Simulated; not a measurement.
# Single-point calculation, with input and output: CaHClO (part 1 of 2)

- system: CaHClO (P4/nmm, 8 atoms in the cell)
- method: DFT PBE, scalar-relativistic, plane waves, PAW, spin-polarised

The structure was made by swapping elements on the sites of another compound; it need not be a known phase. It belongs to a series of runs on one base structure; here: LaCuSO type (P4/nmm, No. 129). Figures and captions count atoms from 1; the log counts them from 0 in places.

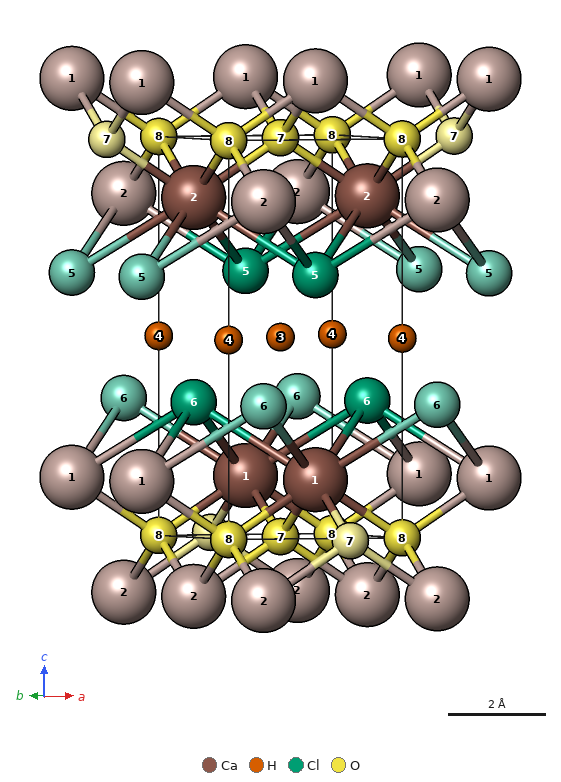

Figure 1. The structure as given in the input (ball-and-stick view of the cell of the calculation, seen at an oblique angle; neighbours outside the cell are drawn fainter; atoms are numbered from 1 in the order of the input). An atom can appear more than once, as a periodic image.

## The input
```yaml
crystal:
  lattice:
    - [3.8877388119, 0.0, 0.0]
    - [0.0, 3.8877388119, 0.0]
    - [0.0, 0.0, 8.2861540666]
  atoms:
    - { symbol: Ca, position: [0.5, 0.0, 0.1478] }
    - { symbol: Ca, position: [0.0, 0.5, 0.8522] }
    - { symbol: H, position: [0.5, 0.5, 0.5] }
    - { symbol: H, position: [0.0, 0.0, 0.5] }
    - { symbol: Cl, position: [0.5, 0.0, 0.661] }
    - { symbol: Cl, position: [0.0, 0.5, 0.339] }
    - { symbol: O, position: [0.5, 0.5, 0.0], spin: 1.0 }
    - { symbol: O, position: [0.0, 0.0, 0.0], spin: 1.0 }
basis:
  ecutwfc: 420
kpoints:
  mp_grid: { grid: [6, 6, 2] }
hamiltonian:
  xc: pbe
scf:
  occupations: { method: gaussian, width: 0.1 }
  lower_state_search: "off"
output:
  forces: true
  stress: true
  eigenvalues: true
  populations: true
magnetization:
  spin_polarized: true
```

Hardware: 1 thread of Arm Neoverse V1, 24 GiB of memory available, shared host.

Command:
```bash
dft run input.yaml --threads 1 --pin off --max-ram 2560MiB --backend cpu --events-out ev --progress --plain --runs-dir out
```

## Log
```
Engine: dft, aarch64-unknown-linux-gnu
Pseudopotentials: kind: paw
Pseudopotential: Ca, paw, valence charge 10, recommended cutoff 420 eV (normal), Ca.paw
Pseudopotential: H, paw, valence charge 1, recommended cutoff 420 eV (normal), H.paw
Pseudopotential: Cl, paw, valence charge 7, recommended cutoff 420 eV (normal), Cl.paw
Pseudopotential: O, paw, valence charge 6, recommended cutoff 420 eV (normal), O.paw
Functional definition: PBE
  parameter kappa = 0.804
  parameter beta = 0.06672455060314922
  exchange = pbe_x(kappa = kappa, mu = beta*pi^2/3)
  correlation = pbe_c(beta = beta)
Crystal: 8 atoms, lattice volume = 125.241 Å³
Basis set: ecut = 420 eV, 2483 PW (Γ), exchange–correlation on 54×54×120 points (8 copies of the dense FFT grid, shifted against one another)
Bands: 33, of which v1, the nominal top of the filled ones, is band 24 counted from 1 (23 counted from 0)
Symmetry: 16 space group operations
Space group: P4/nmm (ITA 129), of the structure as read, at distance tolerance 5.0e-5 Å
Magnetic group: BNS 129.411 (UNI 1071), of the structure as read, at distance tolerance 5.0e-5 Å
k-points: 20 of 72
Non-local potential: Ca, projectors of the file, l = 0: 3, l = 1: 2, l = 2: 2
Non-local potential: H, projectors of the file, l = 0: 2, l = 1: 1
Non-local potential: Cl, projectors of the file, l = 0: 2, l = 1: 2, l = 2: 2
Non-local potential: O, projectors of the file, l = 0: 2, l = 1: 2, l = 2: 1
PAW form: soft (Blöchl's): semilocal exchange-correlation on the pseudo side does not see the compensation charge
PAW one-centre angular grid: Ca, 110 points (default); XC on 64 Gauss nodes
PAW one-centre angular grid: H, 110 points (default); XC on 64 Gauss nodes
PAW one-centre angular grid: Cl, 110 points (default); XC on 64 Gauss nodes
PAW one-centre angular grid: O, 110 points (default); XC on 64 Gauss nodes
Starting moments: Σ|m| = 2 μB on 2 of 8 sites
Initial wavefunctions: pseudopotential atomic-orbital guess
Functional: x = pbe(κ = 0.804, μ = 0.2195149727645171), c = pbe(β = 0.06672455060314922)
```
